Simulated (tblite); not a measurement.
Geometry relaxation, with input and output: C$_{7}$H$_{14}$AlNS (part 1 of 4)

The run: geometry relaxation of C$_{7}$H$_{14}$AlNS, SMILES C[N+](C)(C)[AlH2-][c]1cccs1. Method and program: GFN2-xTB geometry optimisation, gas phase (tblite 0.8.0).

It belongs to a series of runs on one base structure; here: H on Al replaced by 2-thienyl.

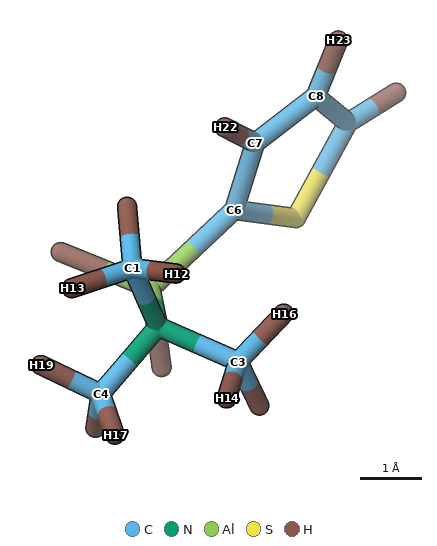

*The structure as given in the input (stick view, seen at a tilt; atoms are numbered from 1 in the order of the input). Sticks mark near contacts.*

## Input
```
{"job": {"kind": "relax", "xc": "GFN2-xTB", "basis": "xTB"}, "charge": 0, "multiplicity": 1}
C     -1.629700     1.082000    -0.884200
N     -1.415700    -0.147100    -0.165600
C     -1.340500     0.043700     1.289400
C     -2.614500    -0.950300    -0.396700
Al     0.032400    -1.171800    -0.830700
C      1.794900    -0.455400    -0.382300
C      2.203100     0.824600    -0.554100
C      3.474700     1.122300    -0.163800
C      4.194800     0.074900     0.349400
S      3.127700    -1.451400     0.349900
H     -0.801000     1.367900    -1.524400
H     -1.887600     1.859100    -0.111600
H     -2.560600     0.961100    -1.512900
H     -2.394000     0.355000     1.562400
H     -1.175000    -0.863500     1.857600
H     -0.630500     0.857500     1.557800
H     -3.456500    -0.648200     0.258800
H     -2.400400    -2.050000    -0.315900
H     -2.898400    -0.761200    -1.452000
H     -0.105500    -2.619000    -0.145000
H     -0.191300    -1.282500    -2.419200
H      1.529000     1.596500    -0.981700
H      3.915300     2.135600    -0.246600
H      5.217400     0.139900     0.702400
```

The first line tells a small driver script what to run in tblite; the rest is the geometry in Å.

Run as:
```bash
OMP_NUM_THREADS=1 python <driver script> task.json out
```

## What the program printed
```
step      E/eV     max force
  0    -797.69332    3.166
  1    -798.21336    2.011
  2    -798.46998    1.044
  3    -798.59581    0.725
  4    -798.68709    0.769
  5    -798.74455    0.597
  6    -798.77829    0.488
  7    -798.80472    0.495
  8    -798.82839    0.415
  9    -798.84727    0.291
 10    -798.86349    0.293
 11    -798.87658    0.231
 12    -798.88665    0.235
 13    -798.89555    0.278
 14    -798.90505    0.331
 15    -798.91362    0.268
 16    -798.91997    0.172
 17    -798.92512    0.155
 18    -798.93039    0.203
 19    -798.93688    0.250
 20    -798.94560    0.283
 21    -798.95721    0.290
 22    -798.97065    0.359
 23    -798.98245    0.317
 24    -798.99062    0.210
 25    -798.99538    0.150
 26    -798.99893    0.171
 27    -799.00320    0.175
 28    -799.00821    0.173
 29    -799.01332    0.156
 30    -799.01772    0.140
 31    -799.02156    0.135
 32    -799.02562    0.158
 33    -799.03052    0.240
 34    -799.03607    0.239
 35    -799.04123    0.150
 36    -799.04524    0.135
 37    -799.04844    0.134
 38    -799.05118    0.174
 39    -799.05310    0.144
 40    -799.05486    0.102
 41    -799.05621    0.073
 42    -799.05847    0.134
 43    -799.06066    0.171
 44    -799.06508    0.167
 45    -799.06944    0.141
 46    -799.07340    0.128
 47    -799.07601    0.127
 48    -799.07824    0.139
 49    -799.08052    0.118
 50    -799.08291    0.125
 51    -799.08555    0.117
 52    -799.08895    0.199
 53    -799.09269    0.243
 54    -799.09737    0.225
 55    -799.10170    0.141
 56    -799.10716    0.159
 57    -799.11047    0.143
 58    -799.11621    0.172
 59    -799.11912    0.212
 60    -799.12296    0.140
 61    -799.12563    0.116
 62    -799.12973    0.134
 63    -799.13106    0.105
 64    -799.13318    0.086
 65    -799.13440    0.072
 66    -799.13571    0.083
 67    -799.13718    0.087
 68    -799.13916    0.085
 69    -799.14205    0.084
 70    -799.14395    0.085
 71    -799.14572    0.085
 72    -799.14728    0.087
 73    -799.14897    0.070
 74    -799.14975    0.109
 75    -799.15088    0.082
 76    -799.15160    0.061
 77    -799.15277    0.047
 78    -799.15342    0.054
 79    -799.15416    0.047
 80    -799.15462    0.058
 81    -799.15513    0.059
 82    -799.15571    0.057
 83    -799.15630    0.060
 84    -799.15671    0.041
 85    -799.15694    0.027
 86    -799.15709    0.025
 87    -799.15721    0.024
 88    -799.15732    0.028
 89    -799.15742    0.023
 90    -799.15752    0.020
 91    -799.15762    0.022
 92    -799.15774    0.028
 93    -799.15789    0.039
 94    -799.15811    0.043
 95    -799.15837    0.036
 96    -799.15862    0.032
 97    -799.15884    0.035
 98    -799.15906    0.037
 99    -799.15936    0.038
100    -799.15971    0.042
101    -799.16003    0.048
102    -799.16028    0.050
103    -799.16054    0.048
104    -799.16094    0.042
105    -799.16163    0.052
106    -799.16277    0.070
107    -799.16435    0.088
108    -799.16614    0.084
109    -799.16789    0.084
110    -799.16935    0.069
111    -799.17025    0.071
112    -799.17020    0.112
113    -799.17151    0.085
114    -799.17174    0.075
115    -799.17258    0.046
116    -799.17325    0.051
117    -799.17384    0.058
118    -799.17456    0.047
119    -799.17518    0.049
120    -799.17575    0.048
121    -799.17648    0.127
122    -799.17624    0.098
123    -799.17766    0.048
124    -799.17805    0.041
125    -799.17898    0.056
126    -799.17952    0.065
127    -799.18040    0.061
128    -799.18102    0.062
129    -799.18174    0.057
130    -799.18261    0.067
131    -799.18385    0.104
132    -799.18523    0.119
133    -799.18650    0.102
134    -799.18748    0.085
135    -799.18823    0.050
136    -799.18875    0.046
137    -799.18910    0.040
138    -799.18937    0.033
139    -799.18963    0.034
140    -799.18981    0.030
141    -799.18995    0.025
142    -799.19007    0.022
143    -799.19023    0.036
144    -799.19041    0.035
145    -799.19061    0.029
146    -799.19083    0.033
147    -799.19111    0.039
148    -799.19142    0.038
149    -799.19173    0.037
150    -799.19200    0.043
151    -799.19225    0.040
152    -799.19249    0.027
153    -799.19268    0.031
154    -799.19285    0.040
155    -799.19304    0.051
156    -799.19334    0.047
157    -799.19368    0.039
158    -799.19400    0.035
159    -799.19428    0.035
160    -799.19453    0.037
161    -799.19479    0.036
162    -799.19504    0.039
163    -799.19524    0.034
164    -799.19537    0.022
165    -799.19547    0.024
166    -799.19555    0.024
167    -799.19562    0.015
168    -799.19569    0.016
169    -799.19574    0.015
170    -799.19581    0.022
171    -799.19588    0.025
172    -799.19597    0.029
173    -799.19609    0.029
174    -799.19626    0.038
175    -799.19644    0.044
176    -799.19661    0.032
177    -799.19672    0.016
178    -799.19678    0.018
179    -799.19683    0.019
180    -799.19688    0.016
181    -799.19693    0.015
182    -799.19700    0.016
183    -799.19707    0.021
184    -799.19714    0.019
185    -799.19721    0.022
186    -799.19729    0.025
187    -799.19737    0.024
188    -799.19745    0.026
189    -799.19753    0.020
190    -799.19761    0.022
191    -799.19771    0.025
192    -799.19784    0.040
193    -799.19798    0.042
194    -799.19812    0.030
195    -799.19823    0.022
196    -799.19835    0.020
197    -799.19847    0.026
198    -799.19857    0.021
199    -799.19864    0.019
200    -799.19870    0.017
201    -799.19876    0.015
202    -799.19881    0.015
203    -799.19887    0.016
204    -799.19893    0.020
205    -799.19900    0.020
206    -799.19907    0.021
207    -799.19915    0.015
208    -799.19921    0.017
209    -799.19926    0.015
210    -799.19931    0.016
211    -799.19938    0.016
212    -799.19944    0.015
213    -799.19950    0.017
214    -799.19955    0.014
215    -799.19960    0.017
216    -799.19964    0.014
217    -799.19970    0.016
218    -799.19974    0.017
219    -799.19979    0.012
220    -799.19983    0.012
221    -799.19987    0.011
222    -799.19989    0.011
223    -799.19990    0.008
```

## Trajectory as extended XYZ (Å, eV, eV/Å), 34 of the 224 frames kept, from step=0 to step=223
```
24
Properties=species:S:1:pos:R:3:forces:R:3 step=0 energy=-797.69332
C    -1.6297    1.0820   -0.8842   -1.6080   1.4070   0.5230
N    -1.4157   -0.1471   -0.1656   -1.1000  -0.6250   0.7870
C    -1.3405    0.0437    1.2894   -1.2160   1.3920   0.0560
C    -2.6145   -0.9503   -0.3967   -0.2850  -1.0580  -0.8600
Al    0.0324   -1.1718   -0.8307    1.4090  -2.2510  -1.0800
C     1.7949   -0.4554   -0.3823    0.3680  -0.9810   0.7640
C     2.2031    0.8246   -0.5541   -1.8430   0.7130  -0.7540
C     3.4747    1.1223   -0.1638    2.9110   0.5780   0.8290
C     4.1948    0.0749    0.3494   -1.4440  -0.7950  -0.2740
S     3.1277   -1.4514    0.3499    0.5160   3.0590  -0.6300
H    -0.8010    1.3679   -1.5244    0.1700  -0.0030   0.1410
H    -1.8876    1.8591   -0.1116    0.4400  -0.1120  -0.9800
H    -2.5606    0.9611   -1.5129    1.1790   0.6330   0.3390
H    -2.3940    0.3550    1.5624    0.9880   0.1750   0.3530
H    -1.1750   -0.8635    1.8576    0.5310  -0.2300  -0.3190
H    -0.6305    0.8575    1.5578   -0.2910  -0.7690  -0.1360
H    -3.4565   -0.6482    0.2588    0.3840  -0.2840  -0.3260
H    -2.4004   -2.0500   -0.3159   -0.1120   0.9020   0.2360
H    -2.8984   -0.7612   -1.4520   -0.0830  -0.7110   0.5720
H    -0.1055   -2.6190   -0.1450   -0.3240   0.3900   0.1280
H    -0.1913   -1.2825   -2.4192   -0.2620   0.3820   0.3570
H     1.5290    1.5965   -0.9817    0.4310  -0.5820   0.2760
H     3.9153    2.1356   -0.2466   -0.2600  -0.7470   0.0620
H     5.2174    0.1399    0.7024   -0.4980  -0.4830  -0.0650
24
Properties=species:S:1:pos:R:3:forces:R:3 step=7 energy=-798.80472
C    -1.6631    1.1270   -0.8523    0.0500   0.0930  -0.1220
N    -1.4755   -0.1555   -0.1599   -0.2980   0.1230   0.0170
C    -1.4018    0.0654    1.2836    0.1080  -0.0260   0.0400
C    -2.6378   -0.9988   -0.4295   -0.1210  -0.0780   0.0310
Al    0.1541   -1.3522   -0.9059   -0.3940   0.2090   0.2140
C     1.8102   -0.4394   -0.3398    0.0450  -0.0260  -0.0290
C     2.1905    0.8619   -0.5500    0.0910   0.0600   0.0260
C     3.5092    1.1720   -0.1675    0.0970  -0.0320   0.0770
C     4.1588    0.0927    0.3335    0.0760  -0.2840   0.0940
S     3.1712   -1.3219    0.3355   -0.0970   0.3100  -0.0580
H    -0.7863    1.3540   -1.4554    0.1770  -0.0130   0.0510
H    -1.8485    1.9505   -0.1603    0.0660  -0.0660   0.0070
H    -2.5085    1.0683   -1.5355    0.0220   0.1080  -0.0050
H    -2.3668    0.4271    1.6775    0.2280  -0.1270  -0.0380
H    -1.1209   -0.8631    1.7810   -0.0990  -0.0830  -0.0610
H    -0.6347    0.7980    1.5235    0.1050   0.0290  -0.1290
H    -3.4735   -0.7101    0.2206   -0.0320  -0.1090  -0.1550
H    -2.3912   -2.0481   -0.2606    0.0620   0.0360   0.0870
H    -2.9392   -0.8864   -1.4707    0.0650  -0.1960   0.0630
H    -0.1661   -2.6459   -0.0988   -0.0150  -0.1070  -0.0070
H    -0.2380   -1.2360   -2.4145   -0.0080  -0.0390   0.0080
H     1.5260    1.5896   -0.9802   -0.0880   0.1070  -0.0250
H     3.9575    2.1459   -0.2428    0.0010   0.0810  -0.0470
H     5.1626    0.0248    0.7095   -0.0410   0.0290  -0.0360
24
Properties=species:S:1:pos:R:3:forces:R:3 step=14 energy=-798.90505
C    -1.6520    1.1475   -0.8610   -0.0170   0.0360  -0.0270
N    -1.5316   -0.1429   -0.1737   -0.0530   0.0010   0.0310
C    -1.3812    0.0535    1.2627    0.0020  -0.0280   0.0440
C    -2.6676   -1.0226   -0.4262   -0.0130  -0.0450  -0.0260
Al    0.0801   -1.3188   -0.8506    0.1530   0.0620  -0.0170
C     1.7766   -0.3883   -0.3478    0.0320  -0.1020   0.1370
C     2.2012    0.9007   -0.5442   -0.1310   0.0180  -0.0180
C     3.5248    1.1830   -0.1618    0.0290  -0.0290   0.0060
C     4.1559    0.0916    0.3374   -0.1030  -0.1850  -0.0020
S     3.1240   -1.2867    0.3310   -0.0880  -0.0920   0.0260
H    -0.7301    1.3337   -1.4134    0.0380  -0.0160  -0.0310
H    -1.8116    1.9711   -0.1627   -0.0170  -0.0600   0.0260
H    -2.4768    1.1491   -1.5713    0.0290  -0.0690  -0.0130
H    -2.3071    0.4213    1.7241    0.0480   0.0150  -0.0610
H    -1.1195   -0.8993    1.7236    0.0690  -0.0580  -0.0040
H    -0.5784    0.7653    1.4549    0.0330  -0.0860  -0.0200
H    -3.5489   -0.7637    0.1716    0.0640   0.0670  -0.0650
H    -2.3573   -2.0437   -0.1901   -0.0610   0.0120   0.0740
H    -2.9258   -1.0045   -1.4834    0.0420   0.0170   0.0100
H    -0.1960   -2.6652   -0.0930   -0.0070   0.0550   0.0500
H    -0.2658   -1.2377   -2.3733   -0.0650  -0.0030   0.0030
H     1.5404    1.6300   -0.9685   -0.0730   0.3100  -0.0890
H     3.9771    2.1505   -0.2506    0.1000   0.1610  -0.0200
H     5.1578   -0.0041    0.7072   -0.0110   0.0200  -0.0130
24
Properties=species:S:1:pos:R:3:forces:R:3 step=20 energy=-798.94560
C    -1.6403    1.1422   -0.8676   -0.0230  -0.0670   0.0520
N    -1.5486   -0.1501   -0.1818    0.2370  -0.1440  -0.0420
C    -1.3558    0.0223    1.2497    0.0210   0.0360  -0.0340
C    -2.6758   -1.0347   -0.4288    0.0130   0.0300   0.0020
Al    0.0774   -1.2879   -0.8327   -0.0690  -0.0510  -0.0710
C     1.7412   -0.3288   -0.3132   -0.2480   0.0700  -0.1170
C     2.1846    0.9548   -0.5371   -0.0500  -0.0420   0.0240
C     3.5219    1.1802   -0.1653    0.0380   0.1130  -0.0140
C     4.1181    0.0649    0.3271    0.0480   0.1500   0.0020
S     3.0594   -1.2818    0.3431   -0.1760   0.0810  -0.0300
H    -0.6989    1.3136   -1.3982   -0.0540   0.0140   0.0370
H    -1.8065    1.9534   -0.1557   -0.0290  -0.0050  -0.0740
H    -2.4465    1.1506   -1.5995    0.0280  -0.0560   0.0290
H    -2.2565    0.4219    1.7291    0.0240  -0.0390   0.0540
H    -1.0934   -0.9426    1.6899   -0.0510   0.0130  -0.0080
H    -0.5225    0.7036    1.4139    0.0380  -0.0040   0.0390
H    -3.5740   -0.7433    0.1180   -0.0770   0.1210   0.0320
H    -2.3782   -2.0385   -0.1157   -0.0730   0.0170  -0.0330
H    -2.8907   -1.0624   -1.4938    0.0310  -0.0400  -0.0270
H    -0.2049   -2.6276   -0.0632    0.0580   0.0370   0.0550
H    -0.3110   -1.2394   -2.3478    0.0280   0.0060  -0.0180
H     1.5632    1.7336   -0.9640    0.0590  -0.1440   0.1010
H     4.0064    2.1362   -0.2545    0.0950   0.0250  -0.0050
H     5.1198   -0.0204    0.6892    0.1310  -0.1190   0.0450
24
Properties=species:S:1:pos:R:3:forces:R:3 step=27 energy=-799.00320
C    -1.6221    1.1003   -0.8689   -0.0090   0.0230   0.0000
N    -1.5257   -0.1888   -0.1879    0.0900  -0.0200  -0.0230
C    -1.3022   -0.0212    1.2379   -0.0310  -0.0110   0.0030
C    -2.6832   -1.0310   -0.4285    0.0000   0.0150   0.0230
Al    0.0577   -1.2783   -0.8515    0.0610   0.0850   0.0550
C     1.6484   -0.2119   -0.3057    0.0680   0.1080  -0.0860
C     2.1720    1.0420   -0.5186    0.0510   0.0660  -0.0310
C     3.5308    1.2017   -0.1643   -0.0480   0.0070  -0.0010
C     4.0699    0.0534    0.3242   -0.0390   0.0640  -0.0150
S     2.9181   -1.2263    0.3533    0.0840  -0.0090  -0.0120
H    -0.6742    1.3017   -1.3731    0.0160  -0.0120   0.0240
H    -1.8313    1.9090   -0.1690   -0.0430   0.0270   0.0180
H    -2.4068    1.0830   -1.6205    0.0010  -0.0210  -0.0500
H    -2.1777    0.4040    1.7355   -0.0300   0.0350   0.0600
H    -1.0789   -0.9991    1.6667    0.0150  -0.0070   0.0400
H    -0.4364    0.6228    1.3926   -0.0350  -0.0180  -0.0010
H    -3.5854   -0.6326    0.0401   -0.0860   0.0150  -0.0090
H    -2.4714   -2.0256   -0.0356   -0.0350   0.0020   0.0650
H    -2.8291   -1.1345   -1.5017   -0.0290   0.0200  -0.0020
H    -0.1720   -2.5693    0.0091    0.0610  -0.0610  -0.0620
H    -0.3488   -1.2490   -2.3604    0.0760  -0.0840  -0.0410
H     1.5816    1.8491   -0.9299    0.0610  -0.0200   0.0350
H     4.0790    2.1285   -0.2704   -0.0890  -0.1490   0.0200
H     5.0757   -0.1082    0.6675   -0.1130  -0.0550  -0.0120
24
Properties=species:S:1:pos:R:3:forces:R:3 step=34 energy=-799.03607
C    -1.6148    1.0729   -0.8650    0.0150   0.0220  -0.0160
N    -1.5264   -0.2149   -0.1789   -0.0920   0.0690   0.0410
C    -1.2850   -0.0527    1.2465    0.0230   0.0160   0.0310
C    -2.7109   -1.0200   -0.4132   -0.0450  -0.0070   0.0310
Al    0.0800   -1.2536   -0.8590   -0.1040  -0.1950  -0.0920
C     1.6066   -0.1110   -0.3553    0.0100   0.1050   0.0590
C     2.1756    1.1247   -0.5293    0.1060   0.1000   0.0020
C     3.5327    1.2204   -0.1582    0.0850  -0.0710   0.0100
C     4.0161    0.0452    0.3213   -0.0030  -0.1010  -0.0370
S     2.8175   -1.1866    0.3114    0.0380  -0.1030  -0.0410
H    -0.6466    1.2938   -1.3205    0.0380   0.0100   0.0590
H    -1.8876    1.8830   -0.1864   -0.0310  -0.0290   0.0190
H    -2.3519    1.0259   -1.6631    0.0130  -0.0090  -0.0280
H    -2.1300    0.4026    1.7719   -0.0460  -0.0120  -0.0550
H    -1.0716   -1.0333    1.6764   -0.0410  -0.0080   0.0000
H    -0.3970    0.5615    1.3833    0.0240   0.0680   0.0090
H    -3.6234   -0.5482   -0.0362    0.0140   0.0340   0.0450
H    -2.5762   -1.9856    0.0718   -0.0130  -0.0300  -0.0200
H    -2.8085   -1.1851   -1.4848    0.0010  -0.0770   0.0060
H    -0.0769   -2.5641   -0.0065    0.0330   0.0230   0.0010
H    -0.2865   -1.3315   -2.3746    0.0220   0.0150  -0.0200
H     1.6256    1.9709   -0.9058   -0.0250   0.0440  -0.0770
H     4.1262    2.1122   -0.2675   -0.0170   0.0220   0.0620
H     5.0013   -0.2070    0.6627   -0.0030   0.1130   0.0100
```

A run of the GFN2-xTB geometry optimisation behind this (24 atoms in its input) took 2.8 s on one thread of Arm Neoverse V1, with a peak memory of 0.18 GiB. The host was shared with other jobs.
